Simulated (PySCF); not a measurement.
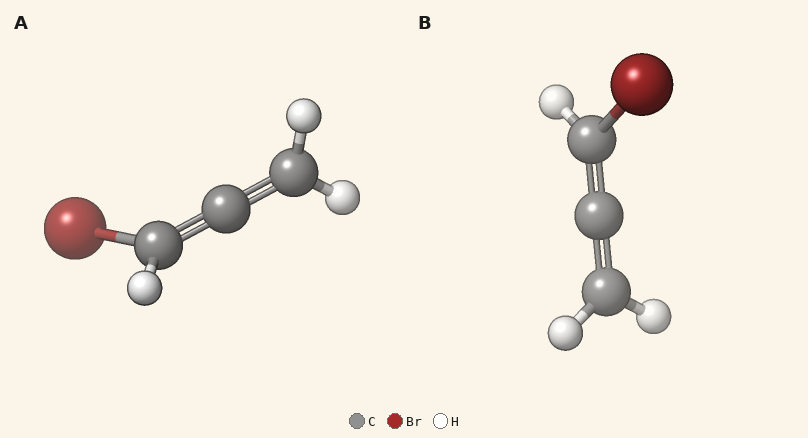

Atoms fade into the background with distance from the viewer. Computed geometry: PBE0-D3(BJ)/def2-SVP optimisation. No frequency run is at hand to confirm it as a minimum.

Question: Are A and B the same structure? If not, how do they differ?

Answer: Yes. They are the same structure, C3H3Br (C=C=CBr), seen from two directions. With point group Cs it is achiral, so its mirror image would be the same too.

Run time: the PBE0-D3(BJ)/def2-SVP geometry optimisation behind this (7 atoms in its input) needed 13 s of wall time on one thread (processor not recorded).
